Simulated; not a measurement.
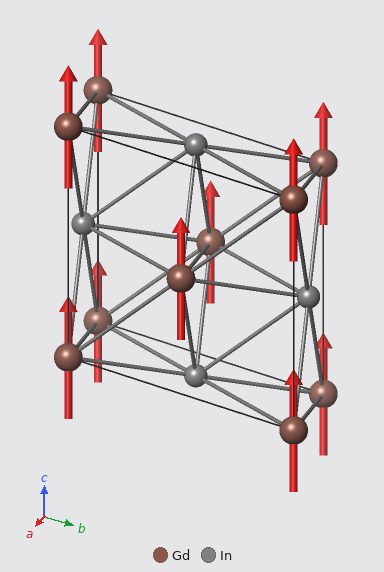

Ball-and-stick drawing of the structure, looking slightly off an axis. The parallelepiped is the cell (the run's own, in a reduced setting). Arrows are the site magnetic moments above 0.25 μB; longer means larger, and red and blue are up and down (without spin-orbit coupling the axis itself is arbitrary).

This is the state reached for GdIn. Electronic-structure method: DFT LDA+U, scalar-relativistic, plane waves, PAW. Parameters: a cutoff energy of 420 eV, k-points about 0.23 Å⁻¹ apart, Gaussian smearing of 0.05 eV, U_eff = 5.00 eV on Gd f, collinear spins.

What do the arrows say about the order?

Ferromagnetic (within this cell). Site moments: 2 Gd +7.3 μB. The net spin moment of the whole cell is 14.9 μB, including what lies between the atoms and on sites without an arrow.

Its origin is a structure type known for this compound. Earlier steps of the study, as a rule a relaxation of our own, may have changed the cell and positions, so they can lie some per cent off the listed ones. The program was used for an electronic-structure calculation on it.

At this level of theory the run's own cell isn't at rest (stretched, at -4 GPa), so its distances can differ from those at equilibrium, the more so the softer the solid, and its magnetic state may change on relaxation.

Run time: the LDA+U single point behind this (4 atoms in its input) took 18 s (wall time) on 4 threads of Arm Neoverse V1, with a peak memory of 1.2 GiB. Launch command: `dft run input.yaml --threads 4 --pin off --max-ram 9216MiB --backend cpu --events-out ev --progress --plain --runs-dir out`. The host was shared, so the time is rough. The program was a development build.
